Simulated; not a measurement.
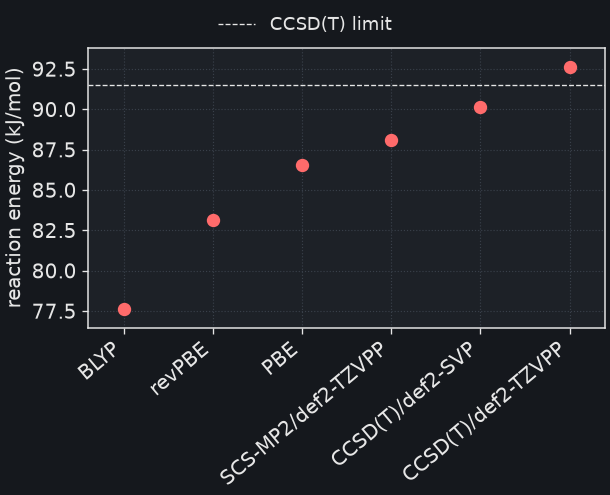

Electronic reaction energy of CH₇BOSi (BC[SiH2]O) + HCl (Cl) → CH₄BCl (BCCl) + SiH₄O (O[SiH3]) (SMILES in brackets) at several levels (functionals in def2-TZVPP unless a basis is named), isolated molecules at PBE0-D4 triple-zeta geometries, minima by their frequencies, no zero-point or thermal terms. The line is frozen-core CCSD(T) at the basis limit (MP2 extrapolated from triple and quadruple zeta, plus CCSD(T) less MP2 in a smaller set). The distance of SCS-MP2/def2-TZVPP, CCSD(T)/def2-SVP and CCSD(T)/def2-TZVPP to the limit includes basis error.

Question: What do zero-point energy and temperature add?

Answer: Zero-point change 1.3 kJ/mol; at 298.15 K and 1 bar the CCSD(T) limit plus thermal terms gives an enthalpy of reaction of 90.4 and a free energy of 85.1 kJ/mol (harmonic PBE0-D4 modes, ideal gas).

Question: Give the values.

Answer:
```
             level  kJ/mol  less CCSD(T) limit
              BLYP    77.7               −13.8
            revPBE    83.1                −8.4
               PBE    86.6                −4.9
SCS-MP2/def2-TZVPP    88.1                −3.4
  CCSD(T)/def2-SVP    90.1                −1.4
CCSD(T)/def2-TZVPP    92.6                 1.1
     CCSD(T) limit    91.5                 0.0
```

Note: one conformer of each flexible molecule.
